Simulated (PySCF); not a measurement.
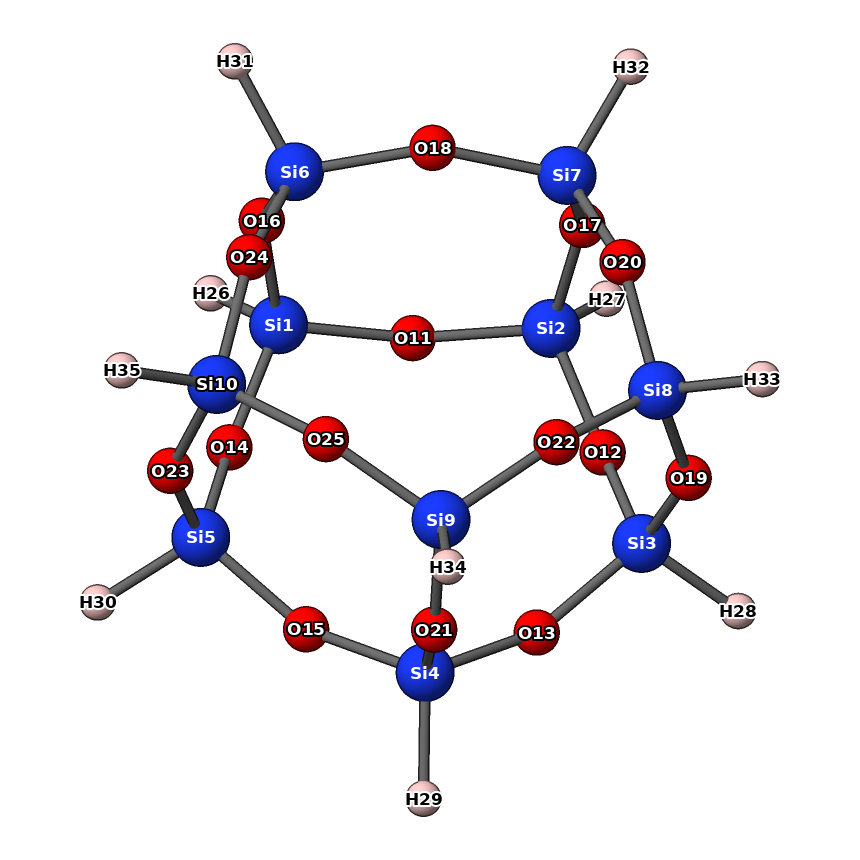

The questions are on Mulliken charges. The computed structure is the end point of a GFN2-xTB optimisation. No frequency run is at hand to confirm it as a minimum. Level of theory: ωB97X-D/6-31G*, gas phase (PySCF 2.14.0).

Give the Mulliken charges atom by atom.

```json
{"atom": "Si1", "value (e)": "1.02"}
{"atom": "Si2", "value (e)": "1.02"}
{"atom": "Si3", "value (e)": "1.02"}
{"atom": "Si4", "value (e)": "1.02"}
{"atom": "Si5", "value (e)": "1.02"}
{"atom": "Si6", "value (e)": "1.02"}
{"atom": "Si7", "value (e)": "1.02"}
{"atom": "Si8", "value (e)": "1.02"}
{"atom": "Si9", "value (e)": "1.02"}
{"atom": "Si10", "value (e)": "1.02"}
{"atom": "O11", "value (e)": "−0.61"}
{"atom": "O12", "value (e)": "−0.61"}
{"atom": "O13", "value (e)": "−0.61"}
{"atom": "O14", "value (e)": "−0.61"}
{"atom": "O15", "value (e)": "−0.61"}
{"atom": "O16", "value (e)": "−0.62"}
{"atom": "O17", "value (e)": "−0.62"}
{"atom": "O18", "value (e)": "−0.61"}
{"atom": "O19", "value (e)": "−0.62"}
{"atom": "O20", "value (e)": "−0.61"}
{"atom": "O21", "value (e)": "−0.62"}
{"atom": "O22", "value (e)": "−0.61"}
{"atom": "O23", "value (e)": "−0.62"}
{"atom": "O24", "value (e)": "−0.61"}
{"atom": "O25", "value (e)": "−0.61"}
{"atom": "H26", "value (e)": "−0.10"}
{"atom": "H27", "value (e)": "−0.10"}
{"atom": "H28", "value (e)": "−0.10"}
{"atom": "H29", "value (e)": "−0.10"}
{"atom": "H30", "value (e)": "−0.10"}
{"atom": "H31", "value (e)": "−0.10"}
{"atom": "H32", "value (e)": "−0.10"}
{"atom": "H33", "value (e)": "−0.10"}
{"atom": "H34", "value (e)": "−0.10"}
{"atom": "H35", "value (e)": "−0.10"}
```

Mulliken values depend strongly on the basis set and can even reverse the polarity of a bond. The geometry is semi-empirical. Around Si such bond lengths and angles can be off by a tenth of an ångström or more and by several degrees, and values that hang on the shape move with them.

Run time: the PySCF run behind this (35 atoms in its input) took 5.4 min of wall time on 2 threads of Arm Neoverse N1, with a peak memory of 1.7 GiB. The host was shared, so the time is rough.
